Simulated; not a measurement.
# Pb: one candidate structure

Where does Pb go from the start given, samarium (9R) type (R-3m, No. 166)?

Method: DFT PBE, scalar-relativistic, plane waves, PAW.

## Step 1: The starting structure

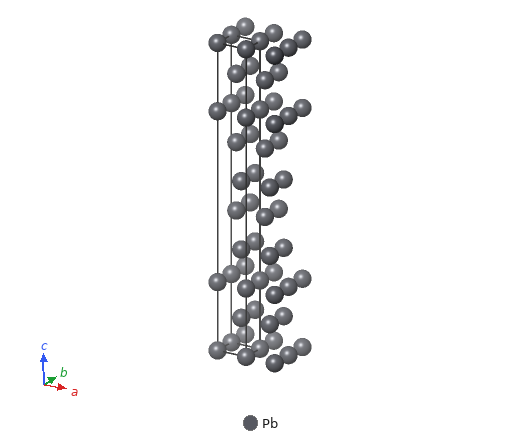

Start, viewed slightly off an axis; lead dark grey. 2×2×1 cells are drawn. Atoms on the faces are drawn again on the opposite ones. The cell drawn here is the conventional one.

Coordinates:

```cif
data_structure
_symmetry_space_group_name_H-M 'R-3m:H'
_symmetry_Int_Tables_number 166
_cell_length_a 3.7259
_cell_length_b 3.7259
_cell_length_c 27.0105
_cell_angle_alpha 90.000
_cell_angle_beta 90.000
_cell_angle_gamma 120.000
_cell_volume 324.73
loop_
_atom_site_label
_atom_site_type_symbol
_atom_site_symmetry_multiplicity
_atom_site_Wyckoff_symbol
_atom_site_fract_x
_atom_site_fract_y
_atom_site_fract_z
_atom_site_occupancy
Pb1 Pb 3 a 0.00000 0.00000 0.00000 1
Pb2 Pb 6 c 0.33333 0.66667 0.88889 1
```

## Step 2: Quick check of gap, pressure and forces

input.yaml

```yaml
crystal:
  lattice:
    - [1.8629447514, 1.0755716537, 9.0034950885]
    - [-1.8629447514, 1.0755716537, 9.0034950885]
    - [0.0, -2.1511433075, 9.0034950885]
  atoms:
    - { symbol: Pb, position: [0.0, 0.0, 0.0] }
    - { symbol: Pb, position: [0.22222, 0.22222, 0.22222] }
    - { symbol: Pb, position: [0.77778, 0.77778, 0.77778] }
basis:
  ecutwfc: 420
kpoints:
  mp_grid: { grid: [6, 6, 6] }
hamiltonian:
  xc: pbe
scf:
  occupations: { method: gaussian, width: 0.1 }
  lower_state_search: "off"
output:
  forces: true
  stress: true
  eigenvalues: true
```

What it wrote, shortened:

```text
Warning: RAYON_NUM_THREADS=1 ignored (pool sized by the plan → 1); use --threads N
[...]
Pseudopotentials: kind: paw
Pseudopotential: Pb, paw, valence charge 14, recommended cutoff 420 eV (normal), Pb.paw
Functional definition: PBE
[...]
Crystal: 3 atoms, lattice volume = 108.243 Å³
Basis set: ecut = 420 eV, 2125 PW (Γ), FFT grids on a1−a3, a2−a3, a3, exchange–correlation on 50×50×128 points (8 copies of the dense FFT grid, shifted against one another)
Bands: 26, of which v1, the nominal top of the filled ones, is band 21 counted from 1 (20 counted from 0)
Symmetry: 12 space group operations
Space group: R-3m (ITA 166), of the structure as read, at distance tolerance 4.8e-5 Å
k-points: 32 of 216
[...]
SCF iter   1: F=—  HF=-35718.973543 eV  |F-HF|=—  |Δ(HF+E_count)|=         —  Δρ=1.26e-3  dr2=1.06e-2  ethr=1.77e-3  ⟨swp⟩=6.6  Hψ=3888  notcnv=0
[...]
SCF iter   7: F=-35718.970070 eV  HF=-35718.970070 eV  |F-HF|=3.94e-9  |Δ(HF+E_count)|=   2.02e-7  Δρ=3.62e-6  dr2=2.84e-8  ethr=2.38e-10  ⟨swp⟩=7.7  Hψ=4053  notcnv=0
[...]
SCF converged after 7 iterations
Free energy (F): -35718.970070 eV
[...]
E sigma→0 (E₀):  -35718.964651 eV
Entropy (-TS):   -0.010838 eV (-3.613 meV/atom)
Fermi energy:    8.739908 eV
[...]
--- Forces (eV/Å), atoms counted from 1 ---
  atom   1  Pb    -0.00000000     0.00000000    -0.00000000
  atom   2  Pb     0.00000000    -0.00000000     0.22525790
  atom   3  Pb    -0.00000000     0.00000000    -0.22525790
[...]
--- Stress (GPa, compression-positive) ---
       -3.482046      -0.000000       0.000000
       -0.000000      -3.482046      -0.000000
        0.000000      -0.000000      -2.839008
  P = ⅓ Tr σ = -3.2677 GPa (-32.677 kbar)
--- Band table (eV; the first three rows and the last of 32) ---
  k-point 0: bands = ["-8.4166", "-8.4141", "-8.4120", "-8.4120", "-8.4110", "-8.4110", "-8.3777", "-8.3777", "-8.3612", "-8.3284", "-8.3284", "-8.2895", "-8.2895", "-8.2421", "-8.2421", "-2.1004", "-0.4054", "-0.3832", "7.2846", "7.3069", "13.4187", "13.4187", "13.4769", "13.4769", [...]
[...]
```

It took 4.3 s on 1 thread of an Arm CPU, shared host; peak memory 0.36 GiB.

The probe gives pressure -3.3 GPa, largest force 0.23 eV/Å, gap on this mesh none (metal). The gap decides the next run's mesh: 15×15×15 points.

## Step 3: The relaxation

input.yaml: that of step 2 with these lines changed.

```diff
@@ -12,3 +12,3 @@
 kpoints:
-  mp_grid: { grid: [6, 6, 6] }
+  mp_grid: { grid: [15, 15, 15] }
 hamiltonian:
@@ -17,3 +17,2 @@
   occupations: { method: gaussian, width: 0.1 }
-  lower_state_search: "off"
 output:
@@ -22 +21,6 @@
   eigenvalues: true
+relax:
+  adjacent_minimum: "off"
+  f_tol: 0.01
+  max_steps: 80
+  cell: { stress_tol: 0.05 }
```

What it wrote:

```text
Warning: RAYON_NUM_THREADS=1 ignored (pool sized by the plan → 1); use --threads N
basis.fft_grid_basis auto: the FFT boxes are laid along the combinations [[1, 0, -1], [0, 1, -1], [0, 0, 1]] of the cell's own vectors, 3.726, 3.726 and 9.257 Å long. The dense box has 25×25×64 points. Along the cell's own vectors, as sized, it would have 64×64×64, 6.55 times as many. Of the 12 symmetry operations that the crystal satisfies within crystal.symmetry.tolerance (time reversal apart; of a slab, those that keep its plane) the dense box along the cell's own vectors carries 12, and the one as laid loses 8 of those. basis.fft_grid_basis: typed keeps the cell's own vectors: state it where this run's energies or levels are differenced outside the engine with another run's, or held beside a run that keeps those vectors.
Engine: dft, aarch64-unknown-linux-gnu
[... 3 set-up lines as earlier in the session ...]
  parameter kappa = 0.804
  parameter beta = 0.06672455060314922
  exchange = pbe_x(kappa = kappa, mu = beta*pi^2/3)
  correlation = pbe_c(beta = beta)
Crystal: 3 atoms, lattice volume = 108.243 Å³
Basis set: ecut = 420 eV, 2125 PW (Γ), FFT grids on a1−a3, a2−a3, a3, exchange–correlation on 50×50×128 points (8 copies of the dense FFT grid, shifted against one another)
Bands: 26, of which v1, the nominal top of the filled ones, is band 21 counted from 1 (20 counted from 0)
[... 2 set-up lines as earlier in the session ...]
k-points: 344 of 3375
Non-local potential: Pb, projectors of the file, l = 0: 2, l = 1: 2, l = 2: 2, l = 3: 2
PAW form: soft (Blöchl's): semilocal exchange-correlation on the pseudo side does not see the compensation charge
PAW one-centre angular grid: Pb, 590 points (default); XC on 64 Gauss nodes
Initial density: superposition of atomic densities (neutral atoms: chi_scale 0, normalization atom), corrected by the library's trained network
Initial wavefunctions: pseudopotential atomic-orbital guess
Functional: x = pbe(κ = 0.804, μ = 0.2195149727645171), c = pbe(β = 0.06672455060314922)
SCF iter   1: F=—  HF=-35719.060845 eV  |F-HF|=—  |Δ(HF+E_count)|=         —  Δρ=7.60e-4  dr2=1.35e-3  ethr=1.77e-3  ⟨swp⟩=6.6  Hψ=41228  notcnv=0
preconditioner: auto → Kerker (q_TF=auto, 2.330 Å⁻¹)  [metal: Δε(μ)=0.007 eV  Ē_g=15.865 eV  σ=0.100 eV  W_gap=0.04  n_scr=30 (ndim 8)  ℏωp=23.1 eV  f_vac=0.000  D(μ)=1.84/eV (n_scr^D=4)]
SCF iter   2: F=—  HF=-35719.058230 eV  |F-HF|=—  |Δ(HF+E_count)|=   2.62e-3  Δρ=5.40e-4  dr2=5.83e-4  ethr=3.21e-6  ⟨swp⟩=2.0  Hψ=18488  notcnv=0  defer=7
SCF iter   3: F=—  HF=-35719.058391 eV  |F-HF|=—  |Δ(HF+E_count)|=   1.62e-4  Δρ=2.06e-4  dr2=1.50e-4  ethr=1.39e-6  ⟨swp⟩=1.8  Hψ=9146  notcnv=0  defer=7
SCF iter   4: F=—  HF=-35719.058405 eV  |F-HF|=—  |Δ(HF+E_count)|=   1.34e-5  Δρ=1.14e-4  dr2=1.52e-5  ethr=3.56e-7  ⟨swp⟩=2.0  Hψ=9598  notcnv=0  defer=7
SCF iter   5: F=—  HF=-35719.058400 eV  |F-HF|=—  |Δ(HF+E_count)|=   4.40e-6  Δρ=1.28e-5  dr2=3.54e-7  ethr=3.61e-8  ⟨swp⟩=2.0  Hψ=15879  notcnv=0  defer=7
SCF iter   6: F=-35719.058401 eV  HF=-35719.058401 eV  |F-HF|=6.94e-8  |Δ(HF+E_count)|=   1.19e-7  Δρ=1.02e-5  dr2=9.93e-8  ethr=2.38e-10  ⟨swp⟩=7.8  Hψ=45286  notcnv=0
SCF 1 converged in 6 iterations: F = -35719.058401 eV  dr2 = 9.93e-8
relax step   1: F+E_penalty+E_count = -35719.05840050 eV  Δ(F+E_penalty+E_count) = +0.000e0 eV  max|allowed force component| = 5.854e-2 eV/Å  Δτ_max = 0.0000 Å  P = -3.591 GPa  Ω = 108.243 Å³  (6 SCF iters, dr2 threshold 1.00e-7 eV, accepted)
Crystal: 3 atoms, lattice volume = 97.928 Å³
Basis set: ecut = 420 eV, 1853 PW (Γ), FFT grids on a1−a3, a2−a3, a3, exchange–correlation on 50×50×128 points (8 copies of the dense FFT grid, shifted against one another)
Initial density: handed on by an earlier stage of this run
Initial wavefunctions: those handed on with the density
iter 1 solved again at ethr=9.09e-7 eV; its pass at ethr=3.10e-3 eV (dr2=3.82e-4 eV) is discarded
SCF iter   1: F=—  HF=-35719.212074 eV  |F-HF|=—  |Δ(HF+E_count)|=         —  Δρ=8.80e-4  dr2=8.25e-4  ethr=9.09e-7  ⟨swp⟩=3.0  Hψ=63333  notcnv=0
eigensolver tolerance schedule calibrated: the retry pair's looser diagonalisation under-reported the residual by θ = 0.54 (0.15/decade); ethr = c·dr2/N_el runs at the constant in force after the calibration composes with the one it found (an armed cap, an earlier calibration), c = 4.3e-2
preconditioner: auto → Kerker (q_TF=auto, 2.369 Å⁻¹)  [metal: Δε(μ)=0.009 eV  Ē_g=16.121 eV  σ=0.100 eV  W_gap=0.05  n_scr=30 (ndim 8)  ℏωp=24.3 eV  f_vac=0.000  D(μ)=1.64/eV (n_scr^D=4)]
SCF iter   2: F=—  HF=-35719.211936 eV  |F-HF|=—  |Δ(HF+E_count)|=   1.39e-4  Δρ=4.82e-4  dr2=2.44e-4  ethr=8.49e-7  ⟨swp⟩=2.0  Hψ=16135  notcnv=0
SCF iter   3: F=—  HF=-35719.211992 eV  |F-HF|=—  |Δ(HF+E_count)|=   5.63e-5  Δρ=1.68e-4  dr2=3.21e-5  ethr=2.51e-7  ⟨swp⟩=2.0  Hψ=16144  notcnv=0
SCF iter   4: F=—  HF=-35719.212000 eV  |F-HF|=—  |Δ(HF+E_count)|=   8.18e-6  Δρ=3.41e-5  dr2=2.15e-6  ethr=3.30e-8  ⟨swp⟩=2.0  Hψ=10984  notcnv=0
SCF iter   5: F=-35719.212001 eV  HF=-35719.212001 eV  |F-HF|=1.56e-8  |Δ(HF+E_count)|=   6.24e-7  Δρ=7.00e-6  dr2=8.98e-8  ethr=3.09e-10  ⟨swp⟩=7.0  Hψ=44891  notcnv=0
SCF 2 converged in 5 iterations: F = -35719.212001 eV  dr2 = 8.98e-8
relax step   2: F+E_penalty+E_count = -35719.21200065 eV  Δ(F+E_penalty+E_count) = -1.536e-1 eV  max|allowed force component| = 2.000e-2 eV/Å  Δτ_max = 0.0145 Å  P = -0.780 GPa  Ω = 97.928 Å³  energy of the carried Pulay correction = +1.394e-3 eV  (5 SCF iters, dr2 threshold 3.00e-7 eV, accepted)
Crystal: 3 atoms, lattice volume = 95.373 Å³
Basis set: ecut = 420 eV, 1835 PW (Γ), FFT grids on a1−a3, a2−a3, a3, exchange–correlation on 50×50×128 points (8 copies of the dense FFT grid, shifted against one another)
iter 1 solved again at ethr=3.32e-7 eV; its pass at ethr=3.10e-3 eV (dr2=1.39e-4 eV) is discarded
SCF iter   1: F=—  HF=-35719.217671 eV  |F-HF|=—  |Δ(HF+E_count)|=         —  Δρ=3.07e-4  dr2=1.41e-4  ethr=3.32e-7  ⟨swp⟩=2.5  Hψ=59720  notcnv=0
preconditioner: auto → Kerker (q_TF=auto, 2.380 Å⁻¹)  [metal: Δε(μ)=0.015 eV  Ē_g=16.219 eV  σ=0.100 eV  W_gap=0.08  n_scr=30 (ndim 8)  ℏωp=24.6 eV  f_vac=0.000  D(μ)=1.72/eV (n_scr^D=4)]
SCF iter   2: F=—  HF=-35719.217661 eV  |F-HF|=—  |Δ(HF+E_count)|=   1.05e-5  Δρ=1.85e-4  dr2=5.88e-5  ethr=3.32e-7  ⟨swp⟩=2.0  Hψ=16132  notcnv=0
SCF iter   3: F=—  HF=-35719.217661 eV  |F-HF|=—  |Δ(HF+E_count)|=   2.17e-7  Δρ=5.15e-5  dr2=6.23e-6  ethr=1.40e-7  ⟨swp⟩=3.0  Hψ=16136  notcnv=0
SCF iter   4: F=—  HF=-35719.217660 eV  |F-HF|=—  |Δ(HF+E_count)|=   9.98e-8  Δρ=1.32e-5  dr2=3.18e-7  ethr=1.48e-8  ⟨swp⟩=2.0  Hψ=9654  notcnv=0
SCF iter   5: F=-35719.217661 eV  HF=-35719.217661 eV  |F-HF|=6.13e-9  |Δ(HF+E_count)|=   2.24e-8  Δρ=2.36e-6  dr2=1.46e-8  ethr=7.14e-10  ⟨swp⟩=6.1  Hψ=37427  notcnv=0
SCF 3 converged in 5 iterations: F = -35719.217661 eV  dr2 = 1.46e-8
relax step   3: F+E_penalty+E_count = -35719.21766050 eV  Δ(F+E_penalty+E_count) = -5.660e-3 eV  max|allowed force component| = 4.279e-3 eV/Å  Δτ_max = 0.0072 Å  P = +0.236 GPa  Ω = 95.373 Å³  energy of the carried Pulay correction = +1.778e-3 eV  (5 SCF iters, dr2 threshold 3.00e-7 eV, accepted)
Crystal: 3 atoms, lattice volume = 95.915 Å³
iter 1 solved again at ethr=2.56e-7 eV; its pass at ethr=3.10e-3 eV (dr2=1.07e-4 eV) is discarded
SCF iter   1: F=—  HF=-35719.218052 eV  |F-HF|=—  |Δ(HF+E_count)|=         —  Δρ=6.57e-5  dr2=4.86e-6  ethr=2.56e-7  ⟨swp⟩=3.0  Hψ=50733  notcnv=0
preconditioner: auto → Kerker (q_TF=auto, 2.377 Å⁻¹)  [metal: Δε(μ)=0.006 eV  Ē_g=16.208 eV  σ=0.100 eV  W_gap=0.04  n_scr=30 (ndim 8)  ℏωp=24.6 eV  f_vac=0.000  D(μ)=1.74/eV (n_scr^D=4)]
SCF iter   2: F=—  HF=-35719.218056 eV  |F-HF|=—  |Δ(HF+E_count)|=   4.11e-6  Δρ=3.75e-5  dr2=1.55e-6  ethr=1.16e-8  ⟨swp⟩=2.1  Hψ=15167  notcnv=0
SCF iter   3: F=-35719.218056 eV  HF=-35719.218056 eV  |F-HF|=3.05e-8  |Δ(HF+E_count)|=   9.78e-8  Δρ=1.16e-5  dr2=1.77e-7  ethr=6.61e-10  ⟨swp⟩=4.9  Hψ=44319  notcnv=0
SCF 4 converged in 3 iterations: F = -35719.218056 eV  dr2 = 1.77e-7
relax step   4: F+E_penalty+E_count = -35719.21805583 eV  Δ(F+E_penalty+E_count) = -3.953e-4 eV  max|allowed force component| = 7.827e-4 eV/Å  Δτ_max = 0.0011 Å  P = +0.008 GPa  Ω = 95.915 Å³  energy of the carried Pulay correction = +1.695e-3 eV  (3 SCF iters, dr2 threshold 2.78e-7 eV, accepted)
Crystal: 3 atoms, lattice volume = 95.911 Å³
iter 1 solved again at ethr=1.12e-8 eV; its pass at ethr=3.10e-3 eV (dr2=4.69e-6 eV) is discarded
SCF iter   1: F=—  HF=-35719.218095 eV  |F-HF|=—  |Δ(HF+E_count)|=         —  Δρ=3.29e-5  dr2=1.80e-6  ethr=1.12e-8  ⟨swp⟩=3.3  Hψ=55890  notcnv=0
preconditioner: auto → Kerker (q_TF=auto, 2.378 Å⁻¹)  [metal: Δε(μ)=0.008 eV  Ē_g=16.208 eV  σ=0.100 eV  W_gap=0.05  n_scr=30 (ndim 8)  ℏωp=24.6 eV  f_vac=0.000  D(μ)=1.76/eV (n_scr^D=4)]
SCF iter   2: F=—  HF=-35719.218100 eV  |F-HF|=—  |Δ(HF+E_count)|=   4.60e-6  Δρ=2.28e-5  dr2=8.97e-7  ethr=4.29e-9  ⟨swp⟩=1.0  Hψ=8946  notcnv=0
SCF iter   3: F=-35719.218099 eV  HF=-35719.218099 eV  |F-HF|=1.48e-9  |Δ(HF+E_count)|=   2.09e-7  Δρ=2.72e-6  dr2=7.56e-9  ethr=3.09e-11  ⟨swp⟩=4.7  Hψ=42958  notcnv=0
SCF 5 converged in 3 iterations: F = -35719.218099 eV  dr2 = 7.56e-9
relax step   5: F+E_penalty+E_count = -35719.21809947 eV  Δ(F+E_penalty+E_count) = -4.364e-5 eV  max|allowed force component| = 1.783e-3 eV/Å  Δτ_max = 0.0002 Å  P = +0.009 GPa  Ω = 95.911 Å³  energy of the carried Pulay correction = +1.696e-3 eV  (3 SCF iters, dr2 threshold 1.30e-8 eV, accepted)
Basis set: ecut = 420 eV, 1835 PW (Γ), FFT grids on a1−a3, a2−a3, a3, exchange–correlation on 48×48×120 points (8 copies of the dense FFT grid, shifted against one another)
Initial wavefunctions: pseudopotential atomic-orbital guess (no wavefunctions were taken with the density)
iter 1 solved again at ethr=1.73e-7 eV; its pass at ethr=3.10e-3 eV (dr2=7.28e-5 eV) is discarded
SCF iter   1: F=—  HF=-35719.216762 eV  |F-HF|=—  |Δ(HF+E_count)|=         —  Δρ=1.60e-4  dr2=4.50e-6  ethr=1.73e-7  ⟨swp⟩=3.2  Hψ=67788  notcnv=0
SCF iter   2: F=—  HF=-35719.216759 eV  |F-HF|=—  |Δ(HF+E_count)|=   2.90e-6  Δρ=8.23e-5  dr2=1.07e-6  ethr=1.07e-8  ⟨swp⟩=2.3  Hψ=16222  notcnv=0
SCF iter   3: F=—  HF=-35719.216761 eV  |F-HF|=—  |Δ(HF+E_count)|=   1.62e-6  Δρ=1.09e-5  dr2=3.35e-8  ethr=2.54e-9  ⟨swp⟩=3.0  Hψ=16472  notcnv=0
SCF iter   4: F=—  HF=-35719.216761 eV  |F-HF|=—  |Δ(HF+E_count)|=   1.73e-8  Δρ=5.72e-7  dr2=5.11e-10  ethr=7.98e-11  ⟨swp⟩=3.0  Hψ=16450  notcnv=0
SCF iter   5: F=—  HF=-35719.216761 eV  |F-HF|=—  |Δ(HF+E_count)|=  9.46e-11  Δρ=2.91e-7  dr2=6.75e-11  ethr=1.00e-12  ⟨swp⟩=7.8  Hψ=51524  notcnv=0
SCF iter   6: F=-35719.216761 eV  HF=-35719.216761 eV  |F-HF|=1.46e-11  |Δ(HF+E_count)|=  2.18e-11  Δρ=6.07e-8  dr2=5.87e-12  ethr=1.00e-12  ⟨swp⟩=5.4  Hψ=37621  notcnv=0
SCF 6 converged in 6 iterations: F = -35719.216761 eV  dr2 = 5.87e-12
relax step   6: F+E_penalty+E_count = -35719.21676057 eV  Δ(F+E_penalty+E_count) = +1.339e-3 eV  max|allowed force component| = 1.784e-3 eV/Å  Δτ_max = 0.0000 Å  P = -0.003 GPa  Ω = 95.911 Å³  stress off target by 2.77e-2 GPa  SCF on the basis re-selected at this cell (its energy is not comparable with the rows above)  (6 SCF iters)
basis re-selected at this cell: Δ(F+E_penalty+E_count) = +1.339e-3 eV, ΔP = -0.012 GPa vs the last step (what re-selecting the basis moved, of the pressure what is left beyond the Pulay correction that the steps carried, after the strain that the cell walked since its last selection, with what the two solves' SCF thresholds leave and, on support functions, any second-order correction that the steps lacked; it is no measure of the basis error at this ecutwfc). The dense FFT grid was sized anew with the basis: this SCF ran on 24×24×60 points, the steps before it on 25×25×64, so part of this shift can come from that change (see relax.cell in the input reference). This SCF's stress stands 2.77e-2 GPa from its target on what of the cell is left free (relax.cell.stress_tol is 5.00e-2 GPa) and its largest allowed force component is 1.78e-3 eV/Å (relax.f_tol is 1.00e-2 eV/Å): within both
SCF converged after 6 iterations
Free energy (F): -35719.216761 eV
Harris-Foulkes:  -35719.216761 eV  (|F-HF|=1.46e-11)
Internal energy: -35719.207957 eV  (E = F + TS)
E sigma→0 (E₀):  -35719.212359 eV
Entropy (-TS):   -0.008803 eV (-2.934 meV/atom)
Fermi energy:    10.211428 eV
--- Per-component energies (eV) ---
  E_band       = -140.774479
  E_kinetic    = 864.988380
  E_local      = -3151.176426  (includes V_loc(G=0)·N_el)
  E_nonlocal   = 1048.576630
  E_hartree    = 1248.491719
  E_xc         = -661.640544
  E_vxc        = -396.518591  (∫ρ·V_xc dr)
  E_paw        = -31216.326041  (= ΣΔE_a)
  E_vpaw       = -1003.628168  (= ΣTr[D̂ρ^β])
  E_aug_tail   = 0.000150  (compensation charges beyond the density's cutoff)
  E_ewald      = -3852.121825
  E_smearing   = -0.008803  (= −TS)
  E_closure    = 0.000000  (closes the sum)
  Σ components = -35719.216761   (vs F -35719.216761, Δ=0.00e0)
--- Forces (eV/Å), atoms counted from 1 ---
  atom   1  Pb    -0.00000000    -0.00000000     0.00000000
  atom   2  Pb     0.00000000    -0.00000000     0.00178435
  atom   3  Pb    -0.00000000     0.00000000    -0.00178435
  max |Σ_I F_I| component: 4.63e-18 eV/Å
--- Stress (GPa, compression-positive) ---
       -0.017950      -0.000000       0.000000
       -0.000000      -0.017950      -0.000000
        0.000000      -0.000000       0.027744
  P = ⅓ Tr σ = -0.0027 GPa (-0.027 kbar)
--- Band table (eV; the first three rows and the last of 344) ---
  k-point 0: bands = ["-6.8650", "-6.8643", "-6.8413", "-6.8410", "-6.8410", "-6.8340", "-6.8340", "-6.8223", "-6.8223", "-6.7493", "-6.7493", "-6.6709", "-6.6709", "-6.6391", "-6.6391", "-1.2038", "0.7043", "0.8027", "8.6799", "8.7314", "15.8390", "15.8390", "15.8684", "15.8684", "17.1612", "17.1612"]
  k-point 1: bands = ["-6.8653", "-6.8603", "-6.8485", "-6.8406", "-6.8327", "-6.8253", "-6.8236", "-6.8205", "-6.8158", "-6.7523", "-6.7502", "-6.6759", "-6.6703", "-6.6431", "-6.6390", "-1.1308", "0.7273", "0.9140", "8.5917", "8.9426", "14.8438", "15.2063", "15.4759", "15.7138", "16.5026", "17.1877"]
  k-point 2: bands = ["-6.8766", "-6.8639", "-6.8455", "-6.8299", "-6.8181", "-6.8129", "-6.8056", "-6.8019", "-6.7976", "-6.7592", "-6.7476", "-6.6862", "-6.6688", "-6.6541", "-6.6385", "-0.9120", "0.8574", "1.1828", "8.6042", "9.2706", "13.1784", "13.8070", "14.8521", "15.1514", "15.1982", "16.8809"]
  k-point 343: bands = ["-6.8680", "-6.8617", "-6.8488", "-6.8410", "-6.8383", "-6.8273", "-6.8207", "-6.8146", "-6.8089", "-6.7365", "-6.7344", "-6.7084", "-6.7051", "-6.6281", "-6.6210", "-0.6673", "-0.5852", "2.1794", "6.3360", "13.1682", "13.3918", "14.6051", "15.1805", "15.8856", "16.1917", "16.3700"]
--- Relaxed structure (5 steps of the walk, 5 accepted, 1 SCFs on fresh bases) ---
  F+E_penalty+E_count = -35719.21676057 eV   max|allowed force component| = 1.784e-3 eV/Å   (the final SCF, on the basis selected at the relaxed cell)
  cell:  # Å, volume = 95.9112 Å³
    - [1.7810730086770388, 1.0283029809899091, 8.72800821819816]
    - [-1.7810730086770388, 1.0283029809899091, 8.72800821819816]
    - [-2.101993432895635e-32, -2.0566059620282884, 8.72800821819245]
  atoms:
    - { symbol: Pb, position: [1.0704012774496338e-20, 1.0704012774499963e-20, 1.0704012774738248e-20] }
    - { symbol: Pb, position: [0.22297336916411054, 0.22297336916411054, 0.22297336916411054] }
    - { symbol: Pb, position: [0.7770266308358894, 0.7770266308358894, 0.7770266308358893] }
```

Wall time 4.6 min (1 thread of an Arm CPU, shared host); peak memory 0.91 GiB.

Relaxation path:

| step | energy from step 1 (eV/cell) | largest force component (eV/Å) | pressure (GPa) | volume (Å³) |
| --- | --- | --- | --- | --- |
| 1 | 0.0000 | 0.0585 | -3.59 | 108.24 |
| 2 | -0.1536 | 0.0200 | -0.78 | 97.93 |
| 3 | -0.1593 | 0.0043 | 0.24 | 95.37 |
| 4 | -0.1597 | 0.0008 | 0.01 | 95.92 |
| 5 | -0.1597 | 0.0018 | 0.01 | 95.91 |
| 6 | -0.1584 | 0.0018 | 0.00 | 95.91 |

Step 1 is the start. Step 6 repeats the geometry before it on a plane-wave basis chosen anew for that cell, so its energy need not be comparable with the rows above.

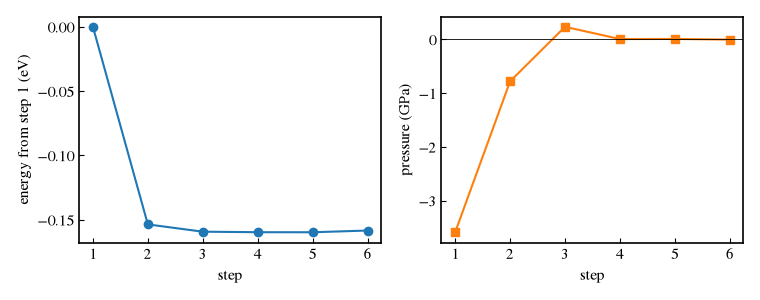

Energy and pressure along the relaxation.

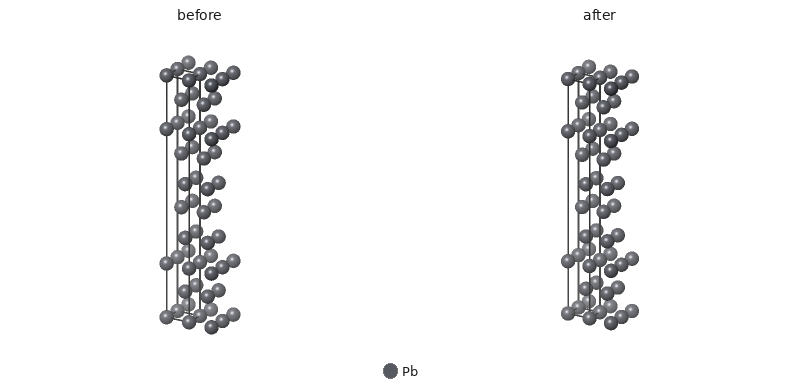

Before and after, at one scale.

Lengths and angles in the start's conventional setting:

|  | before | after | change |
| --- | --- | --- | --- |
| a (Å) | 3.726 | 3.562 | -4.4 % |
| b (Å) | 3.726 | 3.562 | -4.4 % |
| c (Å) | 27.010 | 26.184 | -3.1 % |
| volume (Å³/atom) | 36.08 | 31.97 | -11.4 % |
| shortest distance (Å) | 3.692 | 3.547 | -3.9 % |
| space group (0.01 Å) | R-3m | R-3m | same |

Forces and stress were held to the start's 12 operations: a distortion of lower symmetry was not tested.

[end of part 1 of 2]
